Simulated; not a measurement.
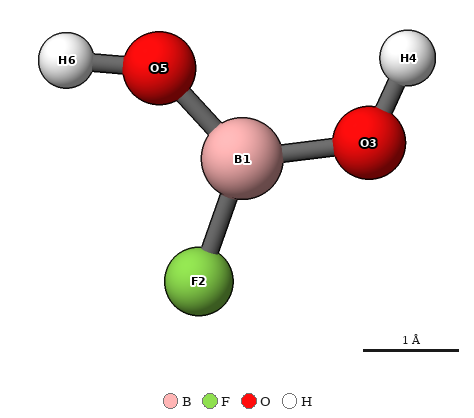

Figure 1. The starting structure (ball-and-stick view, seen on its broad side; atoms are numbered from 1 in the order of the input).

## Molecular dynamics of BH2O2F (part 1 of 3)

System: BH2O2F.
Method: RHF/def2-SVP.

It belongs to a series of runs on one base structure; here: dynamics from the last frame of an earlier run. Figures and captions count atoms from 1; the log counts them from 0 in places.

**The program's output**
```
Engine: dft, aarch64-unknown-linux-gnu
Functional definition: HF
  exchange = exact_x
  correlation = 0
693 factors; integrals over basis functions are off by at most 4.3e-4 eV
mean field evaluation 1: about -7478.8046 eV, gradient 4.3e1 eV
mean field evaluation 2: about -7478.8078 eV, gradient 4.3e1 eV
mean field evaluation 4: about -7482.0583 eV, gradient 2.3e0 eV
mean field evaluation 8: about -7482.0759 eV, gradient 8.3e-5 eV
mean field -7482.07594638 eV, -274.9612194962 hartree, gradient 1.3e-5 eV, S^2 0.000000; 0 other end points of the search recorded, 0 dependent functions left out
the calculation of the forces begins
reference -7482.07594638 eV, -274.9612194962 hartree; 16, 16 occupied and 50, 50 virtual orbitals, 693 factors
md step     0: t =     0.00 fs  T =   300.0 K  F+E_penalty+E_count = -7482.07594638 eV  E_kin = 0.155112 eV  conserved = -7481.92083438 eV  (27 SCF iters)
these checks for a lower state are left out or cut short: starts, cluster_reference, orbital_swaps, neighbouring_geometries, increment
693 factors; integrals over basis functions are off by at most 4.3e-4 eV
mean field evaluation 16: about -7482.0571 eV, gradient 5.8e-5 eV
mean field -7482.05710464 eV, -274.9605270750 hartree, gradient 5.8e-5 eV, S^2 0.000000; 0 other end points of the search recorded, 0 dependent functions left out
the calculation of the forces begins
reference -7482.05710464 eV, -274.9605270750 hartree; 16, 16 occupied and 50, 50 virtual orbitals, 693 factors
md step     1: t =     0.50 fs  T =   264.6 K  F+E_penalty+E_count = -7482.05710464 eV  E_kin = 0.136803 eV  conserved = -7481.92030198 eV  (23 SCF iters)
[... from here on the SCF iterations and repeated set-up lines of each step are left out, up to the last step ...]
md step     2: t =     1.00 fs  T =   306.1 K  F+E_penalty+E_count = -7482.07906467 eV  E_kin = 0.158274 eV  conserved = -7481.92079177 eV  (23 SCF iters)
md step     3: t =     1.50 fs  T =   410.1 K  F+E_penalty+E_count = -7482.13417429 eV  E_kin = 0.212032 eV  conserved = -7481.92214370 eV  (23 SCF iters)
md step     4: t =     2.00 fs  T =   537.0 K  F+E_penalty+E_count = -7482.20149893 eV  E_kin = 0.277650 eV  conserved = -7481.92384617 eV  (23 SCF iters)
md step     5: t =     2.50 fs  T =   638.8 K  F+E_penalty+E_count = -7482.25533088 eV  E_kin = 0.330277 eV  conserved = -7481.92503345 eV  (23 SCF iters)
md step     6: t =     3.00 fs  T =   684.4 K  F+E_penalty+E_count = -7482.27877799 eV  E_kin = 0.353888 eV  conserved = -7481.92483240 eV  (22 SCF iters)
md step     7: t =     3.50 fs  T =   683.1 K  F+E_penalty+E_count = -7482.27645735 eV  E_kin = 0.353174 eV  conserved = -7481.92316457 eV  (23 SCF iters)
md step     8: t =     4.00 fs  T =   682.9 K  F+E_penalty+E_count = -7482.27454574 eV  E_kin = 0.353083 eV  conserved = -7481.92126001 eV  (23 SCF iters)
md step     9: t =     4.50 fs  T =   736.5 K  F+E_penalty+E_count = -7482.30191395 eV  E_kin = 0.380791 eV  conserved = -7481.92080867 eV  (22 SCF iters)
md step    10: t =     5.00 fs  T =   856.0 K  F+E_penalty+E_count = -7482.36534845 eV  E_kin = 0.442569 eV  conserved = -7481.92230922 eV  (23 SCF iters)
md step    11: t =     5.50 fs  T =  1000.0 K  F+E_penalty+E_count = -7482.44231894 eV  E_kin = 0.517059 eV  conserved = -7481.92456418 eV  (23 SCF iters)
md step    12: t =     6.00 fs  T =  1105.3 K  F+E_penalty+E_count = -7482.49843301 eV  E_kin = 0.571504 eV  conserved = -7481.92591343 eV  (23 SCF iters)
md step    13: t =     6.50 fs  T =  1131.5 K  F+E_penalty+E_count = -7482.51215310 eV  E_kin = 0.585042 eV  conserved = -7481.92568024 eV  (23 SCF iters)
md step    14: t =     7.00 fs  T =  1082.2 K  F+E_penalty+E_count = -7482.48580030 eV  E_kin = 0.559537 eV  conserved = -7481.92434387 eV  (23 SCF iters)
md step    15: t =     7.50 fs  T =   994.2 K  F+E_penalty+E_count = -7482.43925579 eV  E_kin = 0.514018 eV  conserved = -7481.92279015 eV  (23 SCF iters)
md step    16: t =     8.00 fs  T =   912.7 K  F+E_penalty+E_count = -7482.39659324 eV  E_kin = 0.471902 eV  conserved = -7481.92170205 eV  (23 SCF iters)
md step    17: t =     8.50 fs  T =   870.5 K  F+E_penalty+E_count = -7482.37504317 eV  E_kin = 0.450084 eV  conserved = -7481.92141554 eV  (23 SCF iters)
md step    18: t =     9.00 fs  T =   876.4 K  F+E_penalty+E_count = -7482.37923246 eV  E_kin = 0.453115 eV  conserved = -7481.92198682 eV  (23 SCF iters)
md step    19: t =     9.50 fs  T =   913.2 K  F+E_penalty+E_count = -7482.40015666 eV  E_kin = 0.472150 eV  conserved = -7481.92322904 eV  (23 SCF iters)
md step    20: t =    10.00 fs  T =   944.3 K  F+E_penalty+E_count = -7482.41842338 eV  E_kin = 0.488265 eV  conserved = -7481.92466137 eV  (22 SCF iters)
md step    21: t =    10.50 fs  T =   929.3 K  F+E_penalty+E_count = -7482.41227202 eV  E_kin = 0.480494 eV  conserved = -7481.92550439 eV  (22 SCF iters)
md step    22: t =    11.00 fs  T =   846.7 K  F+E_penalty+E_count = -7482.36982958 eV  E_kin = 0.437783 eV  conserved = -7481.92498899 eV  (22 SCF iters)
md step    23: t =    11.50 fs  T =   714.6 K  F+E_penalty+E_count = -7482.30030663 eV  E_kin = 0.369452 eV  conserved = -7481.92307218 eV  (28 SCF iters)
md step    24: t =    12.00 fs  T =   588.4 K  F+E_penalty+E_count = -7482.23359136 eV  E_kin = 0.304241 eV  conserved = -7481.92093866 eV  (22 SCF iters)
md step    25: t =    12.50 fs  T =   527.5 K  F+E_penalty+E_count = -7482.20198949 eV  E_kin = 0.272753 eV  conserved = -7481.92027198 eV  (23 SCF iters)
md step    26: t =    13.00 fs  T =   550.1 K  F+E_penalty+E_count = -7482.21553068 eV  E_kin = 0.284413 eV  conserved = -7481.92160827 eV  (23 SCF iters)
md step    27: t =    13.50 fs  T =   619.6 K  F+E_penalty+E_count = -7482.25419213 eV  E_kin = 0.320333 eV  conserved = -7481.92374523 eV  (23 SCF iters)
md step    28: t =    14.00 fs  T =   675.7 K  F+E_penalty+E_count = -7482.28521965 eV  E_kin = 0.349378 eV  conserved = -7481.92504021 eV  (22 SCF iters)
md step    29: t =    14.50 fs  T =   679.1 K  F+E_penalty+E_count = -7482.28751835 eV  E_kin = 0.351109 eV  conserved = -7481.92486721 eV  (22 SCF iters)
md step    30: t =    15.00 fs  T =   630.6 K  F+E_penalty+E_count = -7482.26202730 eV  E_kin = 0.326051 eV  conserved = -7481.92369794 eV  (23 SCF iters)
md step    31: t =    15.50 fs  T =   561.5 K  F+E_penalty+E_count = -7482.22560607 eV  E_kin = 0.290292 eV  conserved = -7481.92234850 eV  (24 SCF iters)
md step    32: t =    16.00 fs  T =   510.1 K  F+E_penalty+E_count = -7482.19874971 eV  E_kin = 0.263722 eV  conserved = -7481.92143268 eV  (24 SCF iters)
md step    33: t =    16.50 fs  T =   503.3 K  F+E_penalty+E_count = -7482.19567661 eV  E_kin = 0.260226 eV  conserved = -7481.92124966 eV  (24 SCF iters)
md step    34: t =    17.00 fs  T =   546.4 K  F+E_penalty+E_count = -7482.21921303 eV  E_kin = 0.282527 eV  conserved = -7481.92184890 eV  (24 SCF iters)
md step    35: t =    17.50 fs  T =   621.4 K  F+E_penalty+E_count = -7482.25990960 eV  E_kin = 0.321290 eV  conserved = -7481.92306123 eV  (24 SCF iters)
md step    36: t =    18.00 fs  T =   692.7 K  F+E_penalty+E_count = -7482.29899871 eV  E_kin = 0.358162 eV  conserved = -7481.92444895 eV  (24 SCF iters)
md step    37: t =    18.50 fs  T =   721.6 K  F+E_penalty+E_count = -7482.31569426 eV  E_kin = 0.373095 eV  conserved = -7481.92529584 eV  (24 SCF iters)
md step    38: t =    19.00 fs  T =   687.1 K  F+E_penalty+E_count = -7482.29840517 eV  E_kin = 0.355282 eV  conserved = -7481.92488231 eV  (22 SCF iters)
md step    39: t =    19.50 fs  T =   605.0 K  F+E_penalty+E_count = -7482.25509840 eV  E_kin = 0.312825 eV  conserved = -7481.92315163 eV  (23 SCF iters)
md step    40: t =    20.00 fs  T =   525.9 K  F+E_penalty+E_count = -7482.21301660 eV  E_kin = 0.271900 eV  conserved = -7481.92120894 eV  (23 SCF iters)
md step    41: t =    20.50 fs  T =   503.4 K  F+E_penalty+E_count = -7482.20157916 eV  E_kin = 0.260286 eV  conserved = -7481.92066049 eV  (23 SCF iters)
md step    42: t =    21.00 fs  T =   552.4 K  F+E_penalty+E_count = -7482.22899439 eV  E_kin = 0.285590 eV  conserved = -7481.92201742 eV  (22 SCF iters)
md step    43: t =    21.50 fs  T =   635.8 K  F+E_penalty+E_count = -7482.27509885 eV  E_kin = 0.328753 eV  conserved = -7481.92409712 eV  (22 SCF iters)
md step    44: t =    22.00 fs  T =   696.2 K  F+E_penalty+E_count = -7482.30850798 eV  E_kin = 0.359985 eV  conserved = -7481.92528851 eV  (22 SCF iters)
md step    45: t =    22.50 fs  T =   698.6 K  F+E_penalty+E_count = -7482.31046578 eV  E_kin = 0.361192 eV  conserved = -7481.92498455 eV  (22 SCF iters)
md step    46: t =    23.00 fs  T =   649.3 K  F+E_penalty+E_count = -7482.28472342 eV  E_kin = 0.335717 eV  conserved = -7481.92367499 eV  (23 SCF iters)
md step    47: t =    23.50 fs  T =   584.9 K  F+E_penalty+E_count = -7482.25095261 eV  E_kin = 0.302437 eV  conserved = -7481.92221099 eV  (23 SCF iters)
md step    48: t =    24.00 fs  T =   548.1 K  F+E_penalty+E_count = -7482.23182829 eV  E_kin = 0.283364 eV  conserved = -7481.92125279 eV  (28 SCF iters)
md step    49: t =    24.50 fs  T =   567.0 K  F+E_penalty+E_count = -7482.24239289 eV  E_kin = 0.293139 eV  conserved = -7481.92113759 eV  (23 SCF iters)
md step    50: t =    25.00 fs  T =   644.7 K  F+E_penalty+E_count = -7482.28439420 eV  E_kin = 0.333355 eV  conserved = -7481.92192520 eV  (23 SCF iters)
md step    51: t =    25.50 fs  T =   757.5 K  F+E_penalty+E_count = -7482.34534472 eV  E_kin = 0.391650 eV  conserved = -7481.92340438 eV  (23 SCF iters)
md step    52: t =    26.00 fs  T =   861.7 K  F+E_penalty+E_count = -7482.40226224 eV  E_kin = 0.445554 eV  conserved = -7481.92502703 eV  (22 SCF iters)
md step    53: t =    26.50 fs  T =   912.1 K  F+E_penalty+E_count = -7482.43076804 eV  E_kin = 0.471590 eV  conserved = -7481.92593215 eV  (22 SCF iters)
md step    54: t =    27.00 fs  T =   886.3 K  F+E_penalty+E_count = -7482.41846109 eV  E_kin = 0.458229 eV  conserved = -7481.92535310 eV  (22 SCF iters)
md step    55: t =    27.50 fs  T =   804.4 K  F+E_penalty+E_count = -7482.37579400 eV  E_kin = 0.415920 eV  conserved = -7481.92341858 eV  (22 SCF iters)
md step    56: t =    28.00 fs  T =   722.4 K  F+E_penalty+E_count = -7482.33293331 eV  E_kin = 0.373504 eV  conserved = -7481.92151578 eV  (23 SCF iters)
md step    57: t =    28.50 fs  T =   692.6 K  F+E_penalty+E_count = -7482.31862276 eV  E_kin = 0.358077 eV  conserved = -7481.92125540 eV  (22 SCF iters)
md step    58: t =    29.00 fs  T =   721.8 K  F+E_penalty+E_count = -7482.33670939 eV  E_kin = 0.373192 eV  conserved = -7481.92282681 eV  (23 SCF iters)
md step    59: t =    29.50 fs  T =   766.9 K  F+E_penalty+E_count = -7482.36351525 eV  E_kin = 0.396532 eV  conserved = -7481.92479060 eV  (23 SCF iters)
md step    60: t =    30.00 fs  T =   772.6 K  F+E_penalty+E_count = -7482.36882527 eV  E_kin = 0.399450 eV  conserved = -7481.92559898 eV  (23 SCF iters)
md step    61: t =    30.50 fs  T =   713.4 K  F+E_penalty+E_count = -7482.33909961 eV  E_kin = 0.368875 eV  conserved = -7481.92488984 eV  (23 SCF iters)
md step    62: t =    31.00 fs  T =   607.0 K  F+E_penalty+E_count = -7482.28390097 eV  E_kin = 0.313825 eV  conserved = -7481.92333381 eV  (23 SCF iters)
md step    63: t =    31.50 fs  T =   496.6 K  F+E_penalty+E_count = -7482.22652218 eV  E_kin = 0.256771 eV  conserved = -7481.92181881 eV  (23 SCF iters)
md step    64: t =    32.00 fs  T =   426.4 K  F+E_penalty+E_count = -7482.19033945 eV  E_kin = 0.220449 eV  conserved = -7481.92095368 eV  (23 SCF iters)
md step    65: t =    32.50 fs  T =   421.7 K  F+E_penalty+E_count = -7482.18888185 eV  E_kin = 0.218021 eV  conserved = -7481.92099670 eV  (23 SCF iters)
md step    66: t =    33.00 fs  T =   481.0 K  F+E_penalty+E_count = -7482.22144653 eV  E_kin = 0.248677 eV  conserved = -7481.92191247 eV  (23 SCF iters)
md step    67: t =    33.50 fs  T =   577.0 K  F+E_penalty+E_count = -7482.27374843 eV  E_kin = 0.298351 eV  conserved = -7481.92336863 eV  (23 SCF iters)
md step    68: t =    34.00 fs  T =   668.1 K  F+E_penalty+E_count = -7482.32357343 eV  E_kin = 0.345451 eV  conserved = -7481.92469904 eV  (23 SCF iters)
md step    69: t =    34.50 fs  T =   718.4 K  F+E_penalty+E_count = -7482.35149209 eV  E_kin = 0.371440 eV  conserved = -7481.92505527 eV  (22 SCF iters)
md step    70: t =    35.00 fs  T =   721.3 K  F+E_penalty+E_count = -7482.35359352 eV  E_kin = 0.372958 eV  conserved = -7481.92397841 eV  (22 SCF iters)
md step    71: t =    35.50 fs  T =   709.7 K  F+E_penalty+E_count = -7482.34740328 eV  E_kin = 0.366964 eV  conserved = -7481.92210720 eV  (22 SCF iters)
md step    72: t =    36.00 fs  T =   735.6 K  F+E_penalty+E_count = -7482.36139158 eV  E_kin = 0.380316 eV  conserved = -7481.92102511 eV  (22 SCF iters)
md step    73: t =    36.50 fs  T =   827.3 K  F+E_penalty+E_count = -7482.41153689 eV  E_kin = 0.427761 eV  conserved = -7481.92183688 eV  (28 SCF iters)
md step    74: t =    37.00 fs  T =   962.1 K  F+E_penalty+E_count = -7482.48557049 eV  E_kin = 0.497470 eV  conserved = -7481.92395817 eV  (22 SCF iters)
md step    75: t =    37.50 fs  T =  1081.4 K  F+E_penalty+E_count = -7482.55159478 eV  E_kin = 0.559141 eV  conserved = -7481.92573701 eV  (22 SCF iters)
md step    76: t =    38.00 fs  T =  1134.6 K  F+E_penalty+E_count = -7482.58227630 eV  E_kin = 0.586611 eV  conserved = -7481.92608287 eV  (22 SCF iters)
md step    77: t =    38.50 fs  T =  1109.9 K  F+E_penalty+E_count = -7482.57156449 eV  E_kin = 0.573873 eV  conserved = -7481.92512831 eV  (22 SCF iters)
md step    78: t =    39.00 fs  T =  1033.6 K  F+E_penalty+E_count = -7482.53358400 eV  E_kin = 0.534431 eV  conserved = -7481.92366999 eV  (23 SCF iters)
md step    79: t =    39.50 fs  T =   948.0 K  F+E_penalty+E_count = -7482.49087906 eV  E_kin = 0.490174 eV  conserved = -7481.92245956 eV  (23 SCF iters)
md step    80: t =    40.00 fs  T =   889.2 K  F+E_penalty+E_count = -7482.46254299 eV  E_kin = 0.459758 eV  conserved = -7481.92192745 eV  (22 SCF iters)
md step    81: t =    40.50 fs  T =   873.1 K  F+E_penalty+E_count = -7482.45704298 eV  E_kin = 0.451427 eV  conserved = -7481.92220606 eV  (22 SCF iters)
md step    82: t =    41.00 fs  T =   891.1 K  F+E_penalty+E_count = -7482.46994194 eV  E_kin = 0.460749 eV  conserved = -7481.92318483 eV  (23 SCF iters)
md step    83: t =    41.50 fs  T =   914.1 K  F+E_penalty+E_count = -7482.48581902 eV  E_kin = 0.472606 eV  conserved = -7481.92449968 eV  (22 SCF iters)
md step    84: t =    42.00 fs  T =   904.0 K  F+E_penalty+E_count = -7482.48439177 eV  E_kin = 0.467385 eV  conserved = -7481.92552145 eV  (22 SCF iters)
md step    85: t =    42.50 fs  T =   833.3 K  F+E_penalty+E_count = -7482.45055322 eV  E_kin = 0.430835 eV  conserved = -7481.92554037 eV  (22 SCF iters)
md step    86: t =    43.00 fs  T =   704.2 K  F+E_penalty+E_count = -7482.38498960 eV  E_kin = 0.364117 eV  conserved = -7481.92427714 eV  (22 SCF iters)
md step    87: t =    43.50 fs  T =   554.4 K  F+E_penalty+E_count = -7482.30765630 eV  E_kin = 0.286669 eV  conserved = -7481.92239104 eV  (22 SCF iters)
md step    88: t =    44.00 fs  T =   436.9 K  F+E_penalty+E_count = -7482.24731806 eV  E_kin = 0.225917 eV  conserved = -7481.92121831 eV  (22 SCF iters)
md step    89: t =    44.50 fs  T =   384.1 K  F+E_penalty+E_count = -7482.22173588 eV  E_kin = 0.198615 eV  conserved = -7481.92161763 eV  (23 SCF iters)
md step    90: t =    45.00 fs  T =   385.4 K  F+E_penalty+E_count = -7482.22515491 eV  E_kin = 0.199287 eV  conserved = -7481.92312502 eV  (23 SCF iters)
md step    91: t =    45.50 fs  T =   399.3 K  F+E_penalty+E_count = -7482.23495616 eV  E_kin = 0.206478 eV  conserved = -7481.92446762 eV  (23 SCF iters)
md step    92: t =    46.00 fs  T =   387.3 K  F+E_penalty+E_count = -7482.23032463 eV  E_kin = 0.200275 eV  conserved = -7481.92476449 eV  (23 SCF iters)
md step    93: t =    46.50 fs  T =   339.1 K  F+E_penalty+E_count = -7482.20581741 eV  E_kin = 0.175304 eV  conserved = -7481.92404950 eV  (23 SCF iters)
md step    94: t =    47.00 fs  T =   273.2 K  F+E_penalty+E_count = -7482.17160984 eV  E_kin = 0.141245 eV  conserved = -7481.92290655 eV  (24 SCF iters)
md step    95: t =    47.50 fs  T =   222.0 K  F+E_penalty+E_count = -7482.14498738 eV  E_kin = 0.114786 eV  conserved = -7481.92193900 eV  (24 SCF iters)
md step    96: t =    48.00 fs  T =   213.6 K  F+E_penalty+E_count = -7482.14090831 eV  E_kin = 0.110414 eV  conserved = -7481.92152661 eV  (24 SCF iters)
md step    97: t =    48.50 fs  T =   259.6 K  F+E_penalty+E_count = -7482.16577063 eV  E_kin = 0.134225 eV  conserved = -7481.92181297 eV  (24 SCF iters)
md step    98: t =    49.00 fs  T =   351.2 K  F+E_penalty+E_count = -7482.21501579 eV  E_kin = 0.181560 eV  conserved = -7481.92273564 eV  (28 SCF iters)
md step    99: t =    49.50 fs  T =   460.8 K  F+E_penalty+E_count = -7482.27428425 eV  E_kin = 0.238243 eV  conserved = -7481.92400705 eV  (23 SCF iters)
md step   100: t =    50.00 fs  T =   552.2 K  F+E_penalty+E_count = -7482.32430015 eV  E_kin = 0.285530 eV  conserved = -7481.92508977 eV  (23 SCF iters)
md step   101: t =    50.50 fs  T =   596.8 K  F+E_penalty+E_count = -7482.34945514 eV  E_kin = 0.308562 eV  conserved = -7481.92533413 eV  (22 SCF iters)
md step   102: t =    51.00 fs  T =   591.0 K  F+E_penalty+E_count = -7482.34748453 eV  E_kin = 0.305547 eV  conserved = -7481.92442106 eV  (22 SCF iters)
```

The run behind this (6 atoms in its input) needed 78 s on one thread of Arm Neoverse V2, with a peak memory of 0.1 GiB. Launch command: `dft run input.yaml --threads 1 --pin off --max-ram 2048MiB --backend cpu --events-out ev --progress --plain --runs-dir out`. The host was shared, and the program was a development build.
